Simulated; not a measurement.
## Two runs on CH₃Cl₄NW

System: CH₃Cl₄NW (W(NMe)Cl4).
Method of the first run: RKS LC-wPBE/def2-TZVPD.

The geometry comes from this level: PBE-D4/def2-SVP. Text and figures count atoms from 1; the logs count them from 0 in places.

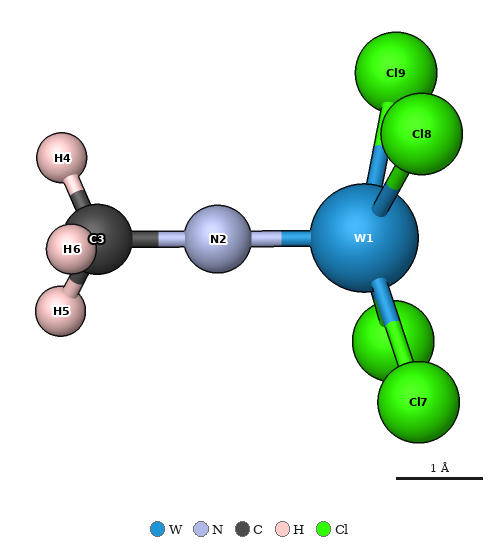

Figure 1. The structure as given in the input (ball-and-stick view, seen on its broad side; atoms are numbered from 1 in the order of the input). Sticks mark near contacts. Bond lengths as drawn: Cl–W 2.33 Å, C–H 1.11 Å, C–N 1.41 Å and N–W 1.72 Å.

Input file, the first run:
```yaml
crystal:
  periodic: [false, false, false]
  atoms:
    - {symbol: W, position_ang: [0.013187, 0.012574, -1.337472]}
    - {symbol: N, position_ang: [0.006548, 0.001827, 0.384102]}
    - {symbol: C, position_ang: [-0.013993, -0.014824, 1.796707]}
    - {symbol: H, position_ang: [-1.052618, 0.130613, 2.165479]}
    - {symbol: H, position_ang: [0.365398, -0.989094, 2.174214]}
    - {symbol: H, position_ang: [0.625904, 0.799186, 2.200788]}
    - {symbol: Cl, position_ang: [2.290407, 0.021740, -1.845715]}
    - {symbol: Cl, position_ang: [0.007500, 2.291562, -1.836910]}
    - {symbol: Cl, position_ang: [-2.263414, 0.008273, -1.845297]}
    - {symbol: Cl, position_ang: [0.021082, -2.261847, -1.855885]}
basis:
  gaussian: {orbitals: def2-TZVPD, initial_orbitals: start.molden}
hamiltonian: {xc: {name: LC-wPBE}}
scf: {omitted_lower_state_checks: [starts]}
output: {orbitals: {seedname: orbitals}}
```

Command:
```bash
dft run in.yaml --threads 4 --pin off --events-out ev --progress --plain --max-ram 4787MiB
```

Hardware: 4 threads of Arm Neoverse V1, 23 GiB of memory available, shared host.

Output (the first run):
```
Functional definition: LC-wPBE
  parameter omega = 0.4/bohr
  exchange = pbe_x_sr(omega) + exact_x_lr(omega)
  correlation = pbe_c
these checks for a lower state are left out or cut short: starts
1972 factors; their error is unknown
717 factors; integrals over basis functions are off by at most 3.8e-5 eV
mean field evaluation 1: about -54485.4415 eV, gradient 2.0e1 eV
mean field evaluation 2: about -54485.8454 eV, gradient 6.2e-1 eV
mean field evaluation 4: about -54485.8134 eV, gradient 3.9e-1 eV
mean field evaluation 8: about -54485.8136 eV, gradient 1.6e-5 eV
mean field -54485.81358390 eV, -2002.3167173973 hartree, gradient 1.6e-5 eV, S^2 0.000000; 0 other end points of the search recorded, 0 dependent functions left out
reference -54485.81358391 eV, -2002.3167173978 hartree; 49, 49 occupied and 279, 279 virtual orbitals, 1972 factors
Total energy: -54485.81358391 eV, -2002.3167173978 hartree
Checks for a lower state left out: starts
```

For the second run the input was changed thus:
```diff
+total_charge: -1
+magnetization: {spin_polarized: true, initial_magnetization: 1}
```

What does this change do to the results?

The two differ by one electron: at this geometry, adding it changes the energy by −3.39 eV. The HOMO goes from −11.16 to −4.33 eV. The LUMO goes from −2.33 to 4.08 eV. On the same kind of shared host the second run took about 1.9 times as long.

Output (the second run):
```
Functional definition: LC-wPBE
  parameter omega = 0.4/bohr
  exchange = pbe_x_sr(omega) + exact_x_lr(omega)
  correlation = pbe_c
these checks for a lower state are left out or cut short: starts
1972 factors; their error is unknown
717 factors; integrals over basis functions are off by at most 3.8e-5 eV
mean field evaluation 1: about -54488.9360 eV, gradient 1.2e1 eV
mean field evaluation 2: about -54489.2355 eV, gradient 4.3e-1 eV
mean field evaluation 4: about -54489.2039 eV, gradient 2.8e-1 eV
mean field evaluation 8: about -54489.2041 eV, gradient 2.2e-5 eV
mean field -54489.20410322 eV, -2002.4413166843 hartree, gradient 2.2e-5 eV, S^2 0.760825; 0 other end points of the search recorded, 0 dependent functions left out
reference -54489.20410323 eV, -2002.4413166847 hartree; 50, 49 occupied and 278, 279 virtual orbitals, 1972 factors
Total energy: -54489.20410323 eV, -2002.4413166847 hartree
Checks for a lower state left out: starts
```

The two runs side by side:

```tsv
quantity	the first run	the second run
outcome	converged	converged
total energy (hartree)	−2002.316717	−2002.441317
HOMO (eV)	−11.16	−4.33
LUMO (eV)	−2.33	4.08
basis functions	328	328
⟨S²⟩	–	0.761
wall time (shared host)	12 s	22 s
```
